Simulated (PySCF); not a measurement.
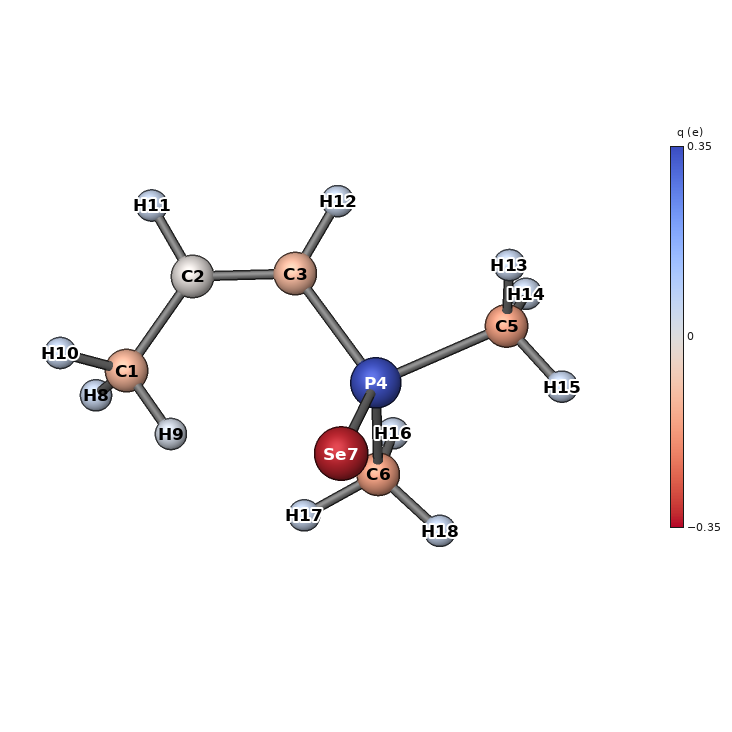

Atoms are coloured by their Hirshfeld charges. Computed geometry: GFN2-xTB optimisation. No frequency run is at hand to confirm it as a minimum. Level of theory: PBE0/pcSseg-1, gas phase (PySCF 2.14.0).

Which atom carries the highest charge (most positive or least negative)?

Answer. P4 (0.34 e).

And the lowest?

Answer. Se7 (−0.33 e).

List the Hirshfeld charges.

```
atom  value (e)
  C1      −0.12
  C2      −0.01
  C3      −0.11
  P4       0.34
  C5      −0.16
  C6      −0.16
 Se7      −0.33
  H8       0.05
  H9       0.03
 H10       0.06
 H11       0.05
 H12       0.05
 H13       0.05
 H14       0.05
 H15       0.05
 H16       0.05
 H17       0.05
 H18       0.05
```

The geometry is semi-empirical. Around P, Se such bond lengths and angles can be off by a tenth of an ångström or more and by several degrees, and values that hang on the shape move with them.

Run time: the PBE0/pcSseg-1 NMR shielding run behind this (18 atoms in its input) took 71 s of wall time on one thread of Arm Neoverse N1, with a peak memory of 1 GiB. The host was shared with other jobs, which can slow a run.
